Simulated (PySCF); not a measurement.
**C$_{6}$H$_{4}$ClNO (SMILES N#CC1=COC=C(Cl)C1): density, localisation and related maps**

```xyz
13

N     3.3626   -0.9854   -0.2268
C     2.3040   -0.5496   -0.1531
C     0.9901   -0.0521   -0.0630
C     0.7675    1.2680   -0.0264
O    -0.4455    1.8478    0.0573
C    -1.5246    1.0094    0.1084
C    -1.4343   -0.3156    0.0814
Cl   -2.8597   -1.2834    0.1515
C    -0.1354   -1.0635   -0.0097
H     1.5628    1.9987   -0.0628
H    -2.4531    1.5527    0.1731
H    -0.0157   -1.7269    0.8556
H    -0.1231   -1.6997   -0.9030
```

Geometry: GFN2-xTB.

Computed with PBE0/def2-SVPD, SCF density, gas phase in PySCF 2.14.0.

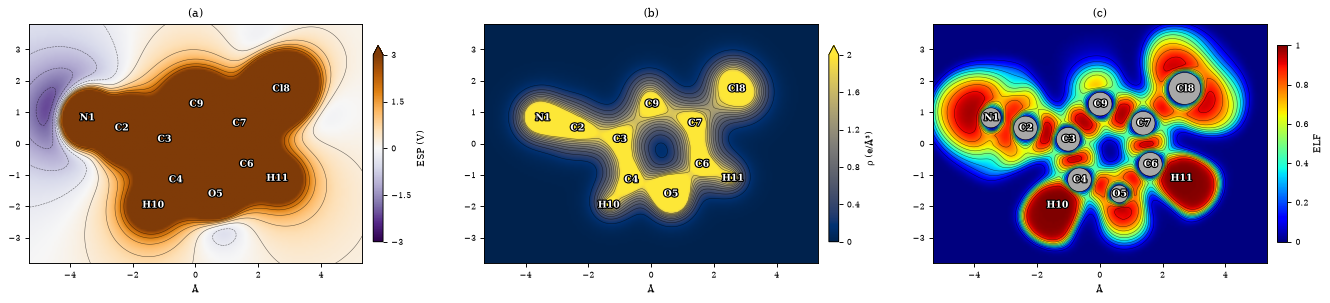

Figure 1. (a) molecular electrostatic potential; (b) electron density; (c) ELF on the plane of atoms C3, C9 and C7. Grey discs cover the atomic cores in the ELF map.

> Read the bonding off the picture.

- The plane passes through N, C, O, Cl and H nuclei.
- C–N (1.15 Å): the density is about 3.6 e/Å³ at the midpoint; the ELF peaks at about 0.90 between the atoms; a multiple bond.
- C–C (1.33 Å): ρ at the midpoint is about 2.3 e/Å³; the ELF peaks at about 0.95 between the atoms; a short, multiple covalent bond.
- C–O (1.35 Å): the density is about 2.4 e/Å³ at the midpoint, with its minimum of 2 e/Å³ about 0.5 Å from C; the ELF peaks at about 0.90 between the atoms; a polar covalent bond.
- C–Cl (1.72 Å): ρ at the midpoint is about 1.5 e/Å³; the ELF peaks at about 0.90 between the atoms, as expected for a shared electron pair.
- C–H (1.08 Å): ρ at the midpoint is about 2.1 e/Å³; the ELF climbs to about 1 towards the hydrogen, as it does in any bond to H: an ordinary covalent bond to hydrogen.
- The ELF also peaks beside O5, N1 and Cl8, away from the bonds: lone-pair regions.
- In this plane, outside the dense part of the molecule, the potential is most negative (−2.1 V) near N1.

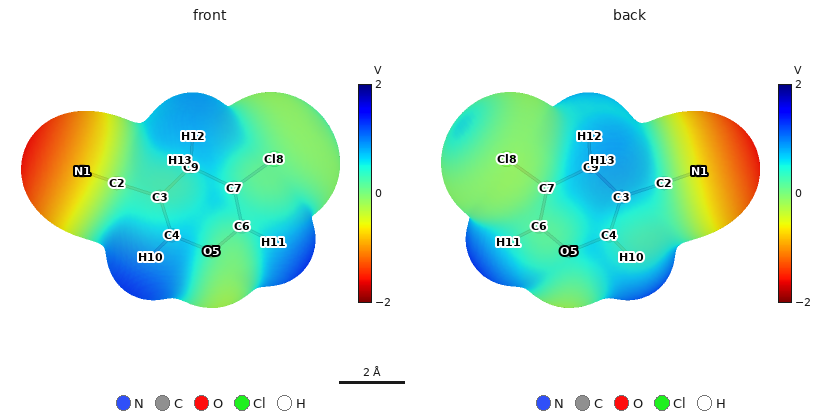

Figure 2. The electrostatic potential painted on the density surface at 0.001 e/bohr³, seen from the front and from behind; red is negative and blue positive.

> Which sites attract a positive test charge, and which a negative one?

A positive charge is drawn to the negative regions and a negative charge to the positive ones. The most negative region (about −1.6 V) lies over N1, the most positive (about +1.3 V) over H10 and H11. Cl8 shows a σ-hole: about +0.6 V at the tip opposite its bond, against about −0.1 V on its flanks. N1 is a likely acceptor of a hydrogen bond.

> What dipole moment does the calculation give?

Its dipole moment is 3.34 D.

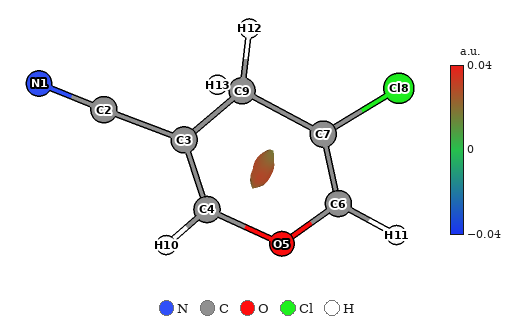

Figure 3. Non-covalent interaction (NCI) plot: the surface where the reduced density gradient is 0.5, for densities under 0.05 a.u., coloured by sign(λ₂)ρ; seen at a tilt.

> Identify the weak interactions.

Inside the ring or cage of C3, C4, O5, C6, C7 and C9: steric crowding (red).

Cost: the TDDFT PBE0/def2-SVPD run behind this (13 atoms in its input) took 41 s of wall time on one thread of Arm Neoverse V1, with a peak memory of 0.86 GiB. The host was shared with other jobs.
